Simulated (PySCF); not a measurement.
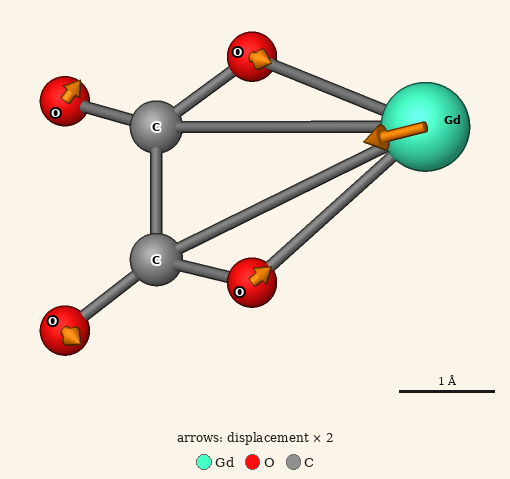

A relaxation of GdC2O4 (charge +1). The starting structure is drawn; orange arrows show the displacements, magnified 2 times. The two geometries are superimposed by the best rigid fit.

The picture is a ball-and-stick view, seen at a tilt.

Level of theory: RKS B3LYP, Gd lcecp-1-SVP with ECP53, O def2-SVP, C def2-SVP; non-relativistic Hamiltonian with scalar-relativistic core potentials; density fitting in PySCF. (symmetry kept (C2v))

Which element moves most?

Gadolinium: up to 0.38 Å, against 0.14 Å for oxygen.

What did the optimiser do to the structure, and how much energy did it gain?

The largest move after the best rigid fit is that of the Gd atom, 0.38 Å. By element the largest moves are Gd 0.38 Å, O 0.14 Å, C 0.03 Å. Near-neighbour distances that change, for instance: Gd–O 2.472 → 2.027 Å, C–Gd 3.327 → 2.994 Å, C–O 1.275 → 1.384 Å, C–O 1.239 → 1.179 Å. Bond angles that change, for instance: O–Gd–O 65.1° → 77.0°, O–Gd–C 46.1° → 53.8°, C–C–O 117.4° → 124.4°. Over 7 geometry steps the energy falls by 277.1 kJ/mol. Largest force component: 6.3 eV/Å at the start, 0.0082 eV/Å at the end.

The PySCF run behind this (7 atoms in its input) took 42 s (wall time) on 2 threads of Arm Neoverse V1. The host was shared with other jobs.
